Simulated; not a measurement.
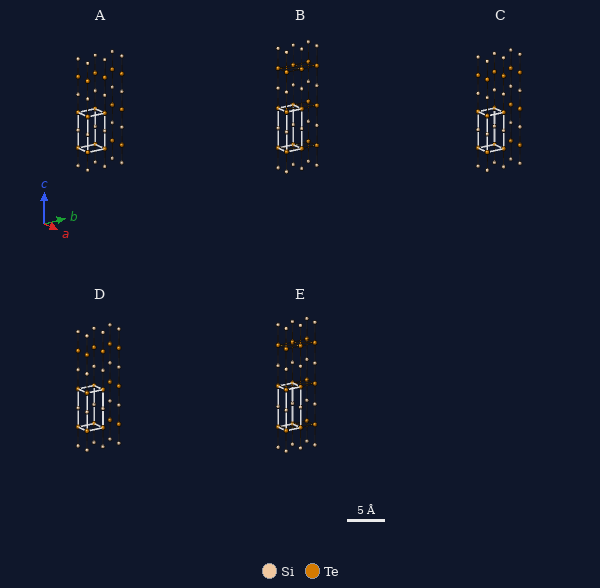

5 geometries from one relaxation of solid SiTe (a generated structure, set up in P6/mmm), in shuffled order. A ball-and-stick model of the cell of the calculation, repeated 1 × 2 × 2 with one cell outlined, seen slightly off an axis.

The run lets cell and atoms move.

Computed with Kohn-Sham DFT of a periodic cell, HSE06, built-in PAW. Settings: plane-wave cutoff 420 eV; k-point mesh 4 × 4 × 3; occupations fermi-dirac; smearing width 0.05 eV; no spin polarisation; cell and atoms relaxed; force threshold 0.01 eV/Å; at most 40 steps.

> Put them in the order of the run, from the start to the converged end.

A, C, D, B, E. They are steps 0, 1, 2, 3, 10, at +1.445 eV per cell of the calculation, +1.145 eV per cell of the calculation, +0.654 eV per cell of the calculation, +0.178 eV per cell of the calculation relative to the last. No atom moves by more than 0.005 Å relative to the cell. The drawn cell changes as follows: a = b 3.714 → 3.124 Å (−15.9 %), c 4.976 → 5.711 Å (+14.8 %); the volume changes by −18.8 %. Near-neighbour distances that change, for instance: Te–Te 3.714 → 3.124 Å, Si–Te 2.488 → 2.856 Å. The space group stays P6/mmm (No. 191). Over 8 accepted moves (10 points after the start) the energy falls by 1.445 eV per cell of the calculation. All forces vanish by symmetry, so only the cell relaxes. The pressure goes from 0.53 to 0.00 GPa. At 2 points the geometry stayed and the basis and grid were re-selected for the new cell (energy shift of 0.4 meV per cell of the calculation at most each time). The run took 91 s on 1 × NVIDIA H100 80GB HBM3 with 2 threads of AMD EPYC 7R13 Processor (Zen 3), with other jobs on the host, peak memory 1.6 GiB.

Limits of the set-up: the k-point mesh is coarse for a cell with partly filled bands.
